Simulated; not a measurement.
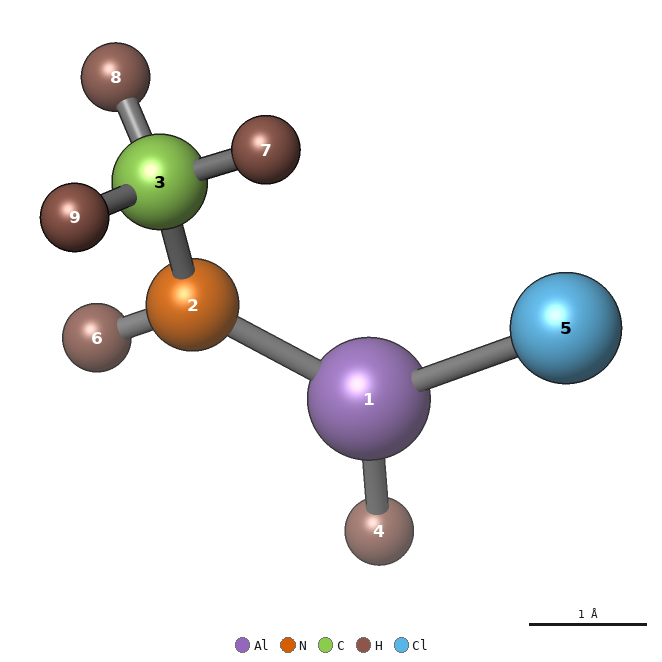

Orthographic view. Depth is shown by fading: the farther an atom, the more it takes the colour of the background. Computed geometry: PBE0-D4/def2-TZVP optimisation.

Give the geometry as a Z-matrix, atoms in numerical order, with these reference atoms: 2 to 1; 3 to 2, 1; 4 to 1, 2, 3; 5 to 1, 4, 2; 6 to 2, 3, 1; 7 to 3, 2, 6; 8 to 3, 7, 2; 9 to 3, 7, 8.

```
Al 
N    1   1.758
C    2   1.449   1   129.5
H    1   1.571   2   121.4   3   180.0
Cl   1   2.100   4   121.0   2   180.0
H    2   1.010   3   112.1   1   180.0
H    3   1.092   2   109.8   6  -179.9
H    3   1.096   7   107.4   2  -122.1
H    3   1.096   7   107.4   8  -115.7
```

Time and hardware: the PBE0-D4/def2-TZVP run behind this (9 atoms in its input) took 76 s (wall time) on 4 threads of Intel Xeon at 2.5 GHz. The host was shared, so the time is rough. The program was a development build.
